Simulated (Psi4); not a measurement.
# CH6AlNO (SMILES [CH3][Al]([NH2])[OH]) at SVWN5/6-31G(d) (spherical functions)

Aim: the energy change on altering one bond length of CH6AlNO at SVWN5/6-31G* (spherical functions), from 2 runs. 

Program for the calculation: Psi4 1.11.

4 further runs of the same task are left out: 4 that didn't finish.

### 1 The system as given

CH6AlNO has 10 atoms, charge 0, and is taken as a singlet. As SMILES, `[CH3][Al]([NH2])[OH]`. The coordinates come from a PBE0-D4/def2-TZVP relaxation. This is one conformer, not always the lowest.

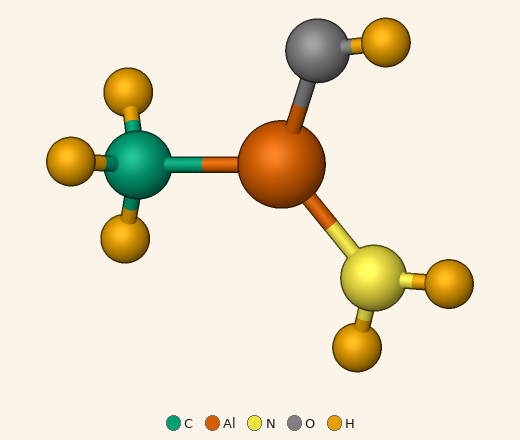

The structure, seen from a chosen angle (carbon teal, aluminium orange, nitrogen yellow, oxygen grey, hydrogen amber).

### 2 Energy and forces at SVWN5/6-31G(d) (spherical functions)

ch6alno.xyz

```xyz
10
CH6AlNO
C     -1.256300     1.059400    -0.079900
Al     0.360100    -0.011800    -0.153900
N      0.497500    -1.553400     0.706800
O      1.665800     0.571500    -1.074400
H     -1.627800     1.276900    -1.085300
H     -1.064700     2.023600     0.399900
H     -2.058000     0.565600     0.474700
H     -0.239800    -1.950800     1.265800
H      1.301300    -2.159000     0.719500
H      2.504900     0.126700    -1.170100
```

ch6alno.py

```python
import psi4

psi4.set_memory('2200 MB')
psi4.set_num_threads(1)
psi4.set_output_file('ch6alno.out', False)

with open('ch6alno.xyz') as f:
    atoms = ''.join(f.readlines()[2:])
molecule = psi4.geometry('0 1\n' + atoms + 'symmetry c1')

options = {'basis': '6-31G*', 'puream': True, 'e_convergence': 1e-09, 'd_convergence': 1e-08, 'scf_type': 'pk', 'dft_radial_points': 99, 'dft_spherical_points': 590}
psi4.set_options(options)

e_tot, wfn = psi4.gradient("scf", dft_functional={"name": "SVWN5", "x_functionals": {"LDA_X": {}}, "c_functionals": {"LDA_C_VWN": {}}}, return_wfn=True)
print('gradient / Eh bohr^-1')
print(e_tot.np.round(6))
print(f'energy = {wfn.energy():.10f} Eh')
for k, v in sorted(psi4.core.scalar_variables().items()):
    print(f'{k:45s} {v:18.10f}')
```

The run is started by

```sh
$ python ch6alno.py
```

ch6alno.out, shortened:

```text
[...]
  Running in c1 symmetry.
[...]
  Nuclear repulsion =  157.806078875420610
[...]
  Multiplicity = 1
[...]
  Nalpha       = 20
  Nbeta        = 20
[...]
    Number of basis functions: 72
[...]
   @RKS iter   1:  -410.86663760720609    1.21197e-01   1.94338e-02 ADIIS/DIIS
[...]
   @RKS iter  12:  -411.73952941962682   -5.51381e-12   4.95556e-09 DIIS
[...]
    Orbital Energies [Eh]
    ---------------------
    Doubly Occupied:
       1A    -55.064979     2A    -18.575467     3A    -13.819331
       4A     -9.736237     5A     -3.863821     6A     -2.497736
       7A     -2.493311     8A     -2.491065     9A     -0.859299
      10A     -0.733999    11A     -0.595712    12A     -0.434342
      13A     -0.420531    14A     -0.362544    15A     -0.336524
      16A     -0.334139    17A     -0.263363    18A     -0.253848
      19A     -0.250572    20A     -0.203471
[...]
  @RKS Final Energy:  -411.73952941962682
   => Energetics <=
    Nuclear Repulsion Energy =            157.8060788754206101
    One-Electron Energy =                -885.0126317249120120
    Two-Electron Energy =                 354.9274115131350413
    DFT Exchange-Correlation Energy =     -39.4603880832705372
    Empirical Dispersion Energy =           0.0000000000000000
    VV10 Nonlocal Energy =                  0.0000000000000000
    Total Energy =                       -411.7395294196268196
[...]
 Multipole Moments:
 ------------------------------------------------------------------------------------
     Multipole            Electronic (a.u.)      Nuclear  (a.u.)        Total (a.u.)
 ------------------------------------------------------------------------------------
 L = 1.  Multiply by 2.5417464519 to convert [e a0] to [Debye]
 Dipole X            :          3.3147546           -3.1322418            0.1825128
 Dipole Y            :         -0.6467172           -0.0705135           -0.7172307
 Dipole Z            :         -1.0857562            1.4406581            0.3549020
 Magnitude           :                                                    0.8207839
[...]
  -Total Gradient:
     Atom            X                  Y                   Z
    ------   -----------------  -----------------  -----------------
       1       -0.006686442515     0.004061070763     0.000448371451
       2        0.005150589467    -0.001465426240    -0.001448357169
       3        0.000101221052    -0.007468933848     0.004449487760
       4        0.011183125633    -0.011020488590     0.001786978875
       5        0.002203364348    -0.001018861467     0.006907392383
       6       -0.001784698302    -0.006261062726    -0.003366797574
       7        0.005400919405     0.003628817352    -0.003820093053
       8        0.010113148803     0.003915609019    -0.006739662384
       9       -0.010643353027     0.007188286490     0.000338482410
      10       -0.015042339114     0.008442931299     0.001445247631
[...]
```

The script printed:

```text
gradient / Eh bohr^-1
[[-0.006686  0.004061  0.000448]
 [ 0.005151 -0.001465 -0.001448]
 [ 0.000101 -0.007469  0.004449]
 [ 0.011183 -0.01102   0.001787]
 [ 0.002203 -0.001019  0.006907]
 [-0.001785 -0.006261 -0.003367]
 [ 0.005401  0.003629 -0.00382 ]
 [ 0.010113  0.003916 -0.00674 ]
 [-0.010643  0.007188  0.000338]
 [-0.015042  0.008443  0.001445]]
energy = -411.7395294196 Eh
CURRENT ENERGY                                   -411.7395294196
CURRENT REFERENCE ENERGY                         -411.7395294196
DD SOLVATION ENERGY                                 0.0000000000
DFT FUNCTIONAL TOTAL ENERGY                      -411.7395294196
DFT TOTAL ENERGY                                 -411.7395294196
DFT VV10 ENERGY                                     0.0000000000
DFT XC ENERGY                                     -39.4603880833
GRID ELECTRONS ALPHA                               19.9999998466
GRID ELECTRONS BETA                                19.9999998466
GRID ELECTRONS TOTAL                               39.9999996933
NUCLEAR REPULSION ENERGY                          157.8060788754
ONE-ELECTRON ENERGY                              -885.0126317249
PCM POLARIZATION ENERGY                             0.0000000000
PE ENERGY                                           0.0000000000
SCF ITERATION ENERGY                             -411.7395294196
SCF ITERATIONS                                     12.0000000000
SCF TOTAL ENERGY                                 -411.7395294196
TWO-ELECTRON ENERGY                               354.9274115131
XC GRID RADIAL POINTS                              99.0000000000
XC GRID SPHERICAL POINTS                          590.0000000000
XC GRID TOTAL POINTS                           555423.0000000000
```

It took 9 s on 1 thread of Intel Xeon 6975P-C (Granite Rapids), shared host; peak memory 0.53 GiB.

### 3 The distorted shape at the same level

job.py

```python
import psi4

psi4.set_memory(2200000000)
psi4.set_num_threads(1)
psi4.core.set_output_file('run.log', False)

mol = psi4.geometry("""
0 1
C     -1.81245711     1.67317674     1.36889682
Al     1.24209619    -0.35109789     1.22905708
N      1.50174456    -3.26429968     2.85554436
O      3.70951160     0.75117936    -0.51043581
H     -3.07609619     2.41299129    -2.05091976
H     -1.45038559     3.49525067     2.27558741
H     -3.32745055     0.74002998     2.41693893
H      0.10844949    -4.01527684     3.91190126
H      3.02070642    -4.40871782     2.87954388
H      5.29518079    -0.08937082    -0.69128260
units bohr
symmetry c1
no_reorient
no_com
""")

psi4.set_options({
    'basis': '6-31G*',
    'puream': True,
    'e_convergence': 1e-09,
    'd_convergence': 1e-08,
    'scf_type': 'pk',
    'dft_radial_points': 99,
    'dft_spherical_points': 590,
})

E, wfn = psi4.gradient("scf", dft_functional={"name": "SVWN5", "x_functionals": {"LDA_X": {}}, "c_functionals": {"LDA_C_VWN": {}}}, return_wfn=True)
psi4.oeprop(wfn, "DIPOLE", "MAYER_INDICES", "WIBERG_LOWDIN_INDICES")
print('gradient / Eh bohr^-1')
print(E.np.round(6))
print(f'energy = {wfn.energy():.10f} Eh')
```

The run is started by

```sh
$ python job.py
```

run.log, shortened:

```text
[...]
  Running in c1 symmetry.
[...]
  Nuclear repulsion =  155.451656596889308
[...]
  Multiplicity = 1
[...]
  Nalpha       = 20
  Nbeta        = 20
[...]
    Number of basis functions: 72
[...]
   @RKS iter   1:  -410.56684362418298    2.27847e-01   2.01643e-02 DIIS/ADIIS
[...]
   @RKS iter  14:  -411.61956663224385   -5.68434e-14   1.34259e-09 DIIS
[...]
  @RKS Final Energy:  -411.61956663224385
   => Energetics <=
    Nuclear Repulsion Energy =            155.4516565968893076
    One-Electron Energy =                -880.1003449288813272
    Two-Electron Energy =                 352.3227805633661092
    DFT Exchange-Correlation Energy =     -39.2936588636178783
    Empirical Dispersion Energy =           0.0000000000000000
    VV10 Nonlocal Energy =                  0.0000000000000000
    Total Energy =                       -411.6195666322438456
[...]
  -Total Gradient:
     Atom            X                  Y                   Z
    ------   -----------------  -----------------  -----------------
       1        0.005470183139    -0.002410736341     0.044701095622
       2        0.004775089419    -0.002087673318     0.009536855941
       3        0.002265768673    -0.008158347218     0.003817509679
       4        0.011263091750    -0.010717570102     0.000661693330
       5       -0.023925247711     0.014149104161    -0.066557634420
       6        0.003527851733    -0.011637627196     0.007354652461
       7        0.012662857774     0.001586753598     0.005860812797
       8        0.009984521088     0.004388007786    -0.006734478663
       9       -0.010983490531     0.006574091247     0.000208612294
      10       -0.015037702181     0.008312982621     0.001160309153
[...]
 Multipole Moments:
 ------------------------------------------------------------------------------------
     Multipole            Electronic (a.u.)      Nuclear  (a.u.)        Total (a.u.)
 ------------------------------------------------------------------------------------
 L = 1.  Multiply by 2.5417464519 to convert [e a0] to [Debye]
 Dipole X            :        -45.7514475           46.0312169            0.2797694
 Dipole Y            :         12.4292095          -13.2309685           -0.8017590
 Dipole Z            :        -48.2073962           48.8382161            0.6308199
 Magnitude           :                                                    1.0578384
[...]
```

Standard output:

```text
gradient / Eh bohr^-1
[[ 0.00547  -0.002411  0.044701]
 [ 0.004775 -0.002088  0.009537]
 [ 0.002266 -0.008158  0.003818]
 [ 0.011263 -0.010718  0.000662]
 [-0.023925  0.014149 -0.066558]
 [ 0.003528 -0.011638  0.007355]
 [ 0.012663  0.001587  0.005861]
 [ 0.009985  0.004388 -0.006734]
 [-0.010983  0.006574  0.000209]
 [-0.015038  0.008313  0.00116 ]]
energy = -411.6195666322 Eh
```

Run time: 9.6 s. Hardware: 1 thread of Intel Xeon 6975P-C (Granite Rapids), shared host; peak memory 0.53 GiB.

### 4 What came out

Level: SVWN5/6-31G* (spherical functions).

| quantity | value |
| --- | --- |
| first shape: total energy | -411.73953 Eh |
| first shape: dipole moment | 2.09 D |
| first shape: HOMO energy | -5.54 eV |
| first shape: LUMO energy | -0.35 eV |
| first shape: HOMO–LUMO gap | 5.19 eV |
| first shape: largest force on an atom | 0.890 eV/Å |
| distorted shape: total energy | -411.61957 Eh |
| distorted shape: dipole moment | 2.69 D |
| distorted shape: HOMO energy | -5.66 eV |
| distorted shape: LUMO energy | -2.46 eV |
| distorted shape: HOMO–LUMO gap | 3.19 eV |
| distorted shape: largest force on an atom | 3.709 eV/Å |
| energy change with the C1–H5 bond stretched from 1.094 to 1.969 Å | 3.264 eV |

**Reading.** With the C1–H5 bond stretched from 1.094 to 1.969 Å the energy rises by 3.26 eV (315 kJ/mol). The first shape isn't relaxed at this level, so the change isn't measured from a minimum. The largest force (first shape) is 0.89 eV/Å: the shape isn't a stationary point for this species at this level.
